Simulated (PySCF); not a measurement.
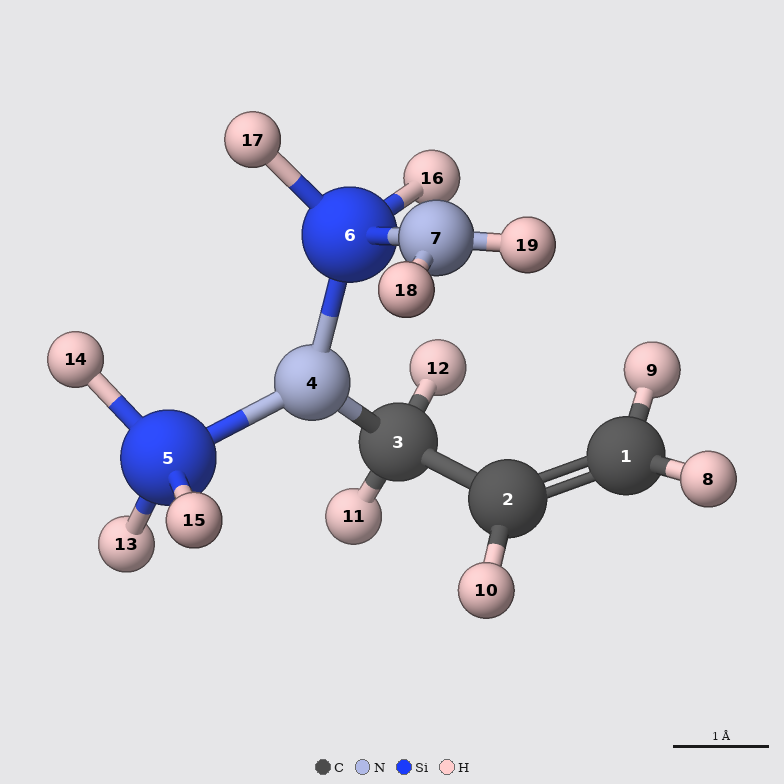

Geometry: a frame of a GFN2-xTB molecular-dynamics simulation, not a minimum.

Which atoms are bonded, and how long are the bonds? Leave out bonds to hydrogen.

| bond | length (Å) | order |
| --- | --- | --- |
| C1–C2 | 1.327 | double |
| C2–C3 | 1.527 | single |
| C3–N4 | 1.402 | single |
| N4–Si5 | 1.750 | single |
| N4–Si6 | 1.718 | single |
| Si6–N7 | 1.761 | single |

Time and hardware: the PBE0/pcSseg-1 NMR shielding run behind this (19 atoms in its input) took 72 s on one thread (processor not recorded).
